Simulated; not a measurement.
## Electronic structure of CHFGeO (charge +1, doublet) in real space

Input

```
crystal:
  periodic: [false, false, false]
  atoms:
    - {symbol: C, position_ang: [-1.451652, 0.357042, -0.463365]}
    - {symbol: F, position_ang: [0.254416, 0.857866, 1.842402]}
    - {symbol: Ge, position_ang: [0.789157, 0.139522, 0.379400]}
    - {symbol: O, position_ang: [-1.704012, -0.004225, -1.533677]}
    - {symbol: H, position_ang: [-2.094759, 0.828974, 0.329100]}
basis:
  gaussian:
    orbitals: def2-TZVPD
total_charge: 1
magnetization:
  spin_polarized: true
  initial_magnetization: 1
hamiltonian:
  xc: pbe0
output: {forces: true, orbitals: {seedname: orbitals}}
```

Run with:

```sh
dft run input.yaml --threads 1 --pin off --max-ram 2610MiB --events-out events.jsonl --progress --plain --runs-dir runs
```

Geometry: PBE0-D3(BJ)/def2-SVP.

The calculation used an electronic-structure code, isolated molecule in a Gaussian basis; Kohn-Sham density functional theory, functional PBE0.

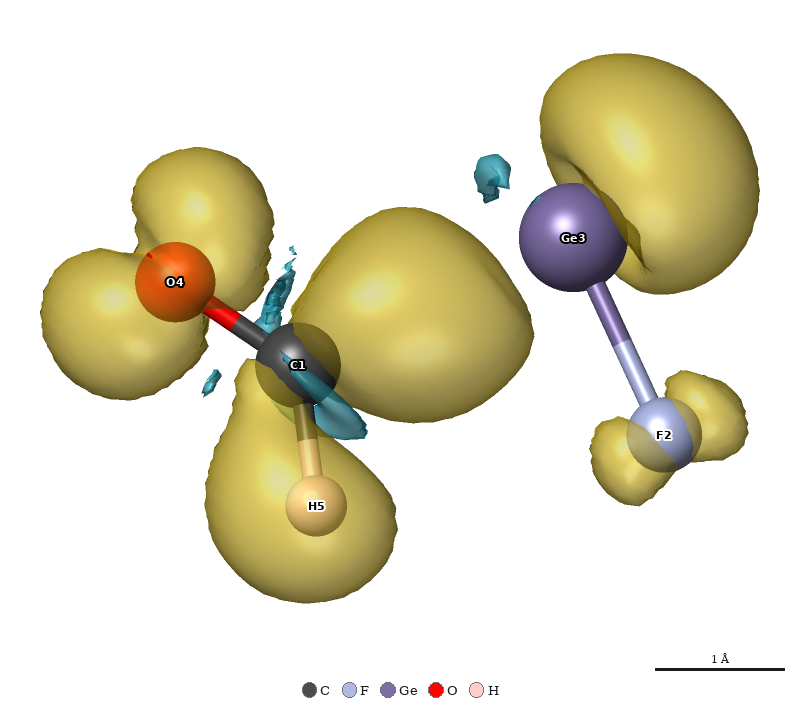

Figure 1. Isosurfaces of the spin density (α minus β) at +0.02 (yellow) and −0.02 e/Å³ (cyan), seen at a tilt.

Q: Which atoms carry the spin?

A: The unpaired spin (1 electron) lies mostly on O4 (about 0.3), Ge3 (about 0.3), C1 (about 0.2) and H5 (about 0.1), in electrons by Hirshfeld's partition.

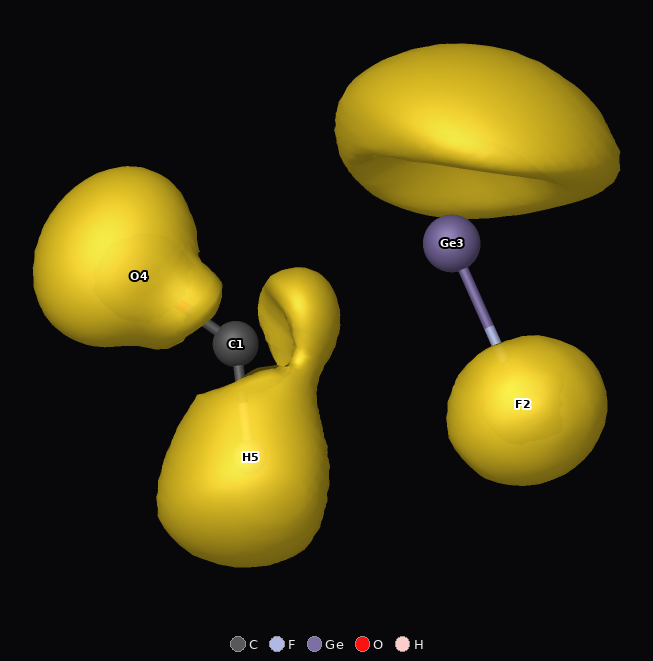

Figure 2. Isosurface of the ELF at 0.75 (yellow), seen at a tilt. Core shells and regions of very low density are left out.

Q: Where are the electrons localised?

A: The ELF exceeds this value in one region around a hydrogen nucleus, one region on O in which the atom's valence shell and bonds are merged, one lobe on Ge, pointing away from the bonds (non-bonding electrons) and one region wrapped around F (its valence shell). Profiles from the grid: C–O (1.16 Å): the ELF peaks at about 0.85 between the atoms (a short, multiple covalent bond). Ge–F (1.72 Å): the ELF peaks at about 0.80 in the valence shell of F, 0.5 Å from its nucleus, and is about 0.25 at the midpoint.

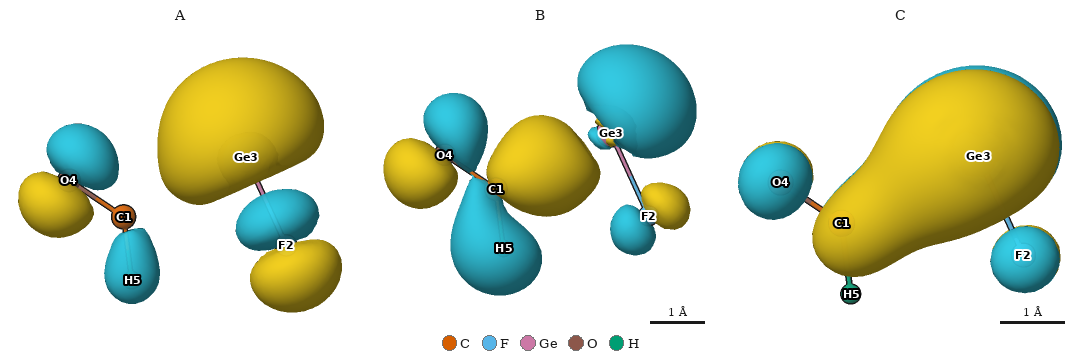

Figure 3. Three frontier orbitals at ±0.1 Å⁻³ᐟ² (yellow and cyan are the two phases), in no order.

Q: Which picture is the HOMO−1, the HOMO and the LUMO? All are α orbitals.

A: A is the HOMO−1 (α) (−16.55 eV). By Hirshfeld shares it lies mainly on Ge3 (about 55 %), F2 (about 30 %) and O4 (about 10 %); it is symmetric in the molecular plane (an in-plane orbital: σ, lone-pair or in-plane π type). B is the HOMO (α) (−13.34 eV). By Hirshfeld shares it lies mainly on Ge3 (about 35 %), C1 (about 30 %), O4 (about 25 %) and H5 (about 10 %); it is symmetric in the molecular plane (an in-plane orbital: σ, lone-pair or in-plane π type). C is the LUMO (α) (−9.27 eV). It lies mainly on Ge3 (about 70 %), C1 (about 15 %), O4 (about 10 %) and F2 (about 5 %); it changes sign across the molecular plane (π type); π-antibonding (a node) across C1–O4.

Q: What is the gap between the highest occupied and lowest empty α orbitals?

A: 4.07 eV between the orbital energies.

Run time: the run behind this (5 atoms in its input) took 30 s (wall time) on one thread of Intel Xeon at 2.5 GHz (Skylake/Cascade Lake). The host was shared with other jobs. The program was a development build.
